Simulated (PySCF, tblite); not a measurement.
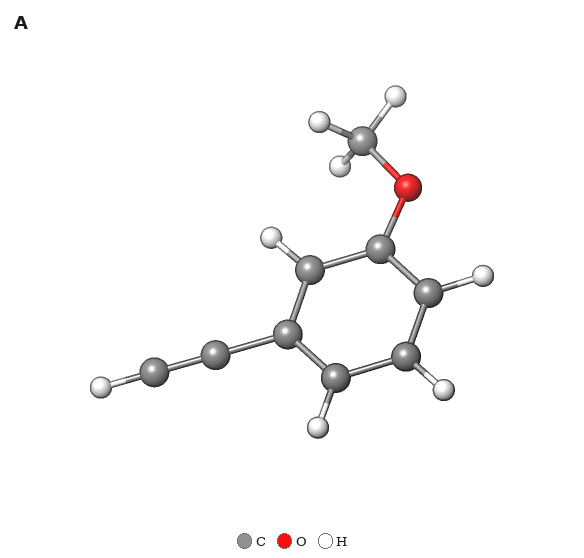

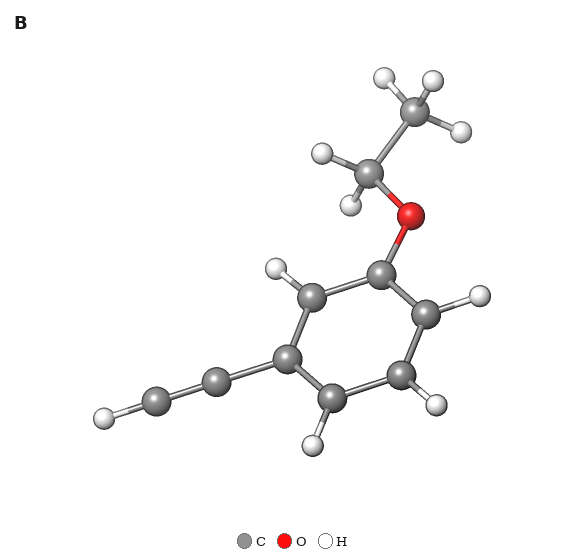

Two related species, optimised with GFN2-xTB; properties computed with PySCF 2.14.0. Both: charge 0, singlet.

Question: What are A and B?

Answer: A is C9H8O (C#Cc1cccc(OC)c1), B is C10H10O (C#Cc1cccc(OCC)c1).

Compare them. With PBE0/pcSseg-1: dipole moment (D), HOMO–LUMO gap (eV), HOMO energy (Kohn–Sham orbital) (eV), shielding of O (ppm), Hirshfeld charge of O (e), IAO charge of O (e). With GFN2-xTB: mean O–C length (Å).

```
                            quantity      A      B
                   dipole moment (D)   1.19   1.31
                  HOMO–LUMO gap (eV)   5.56   5.55
HOMO energy (Kohn–Sham orbital) (eV)  −6.54  −6.51
                shielding of O (ppm)  230.5  203.5
           Hirshfeld charge of O (e)  −0.11  −0.10
                 IAO charge of O (e)  −0.33  −0.33
                 mean O–C length (Å)  1.384  1.386
```

Each is one conformer, and GFN2-xTB frequency runs at these geometries show minima.

Wall-clock times with 18 to 21 atoms in the input: PBE0/pcSseg-1 NMR shielding in PySCF (2 runs), 2.4 to 2.5 min each. They ran on one thread of Intel Xeon at 2.5 GHz. Each time covers all that its run computed. The hosts were shared with other jobs.
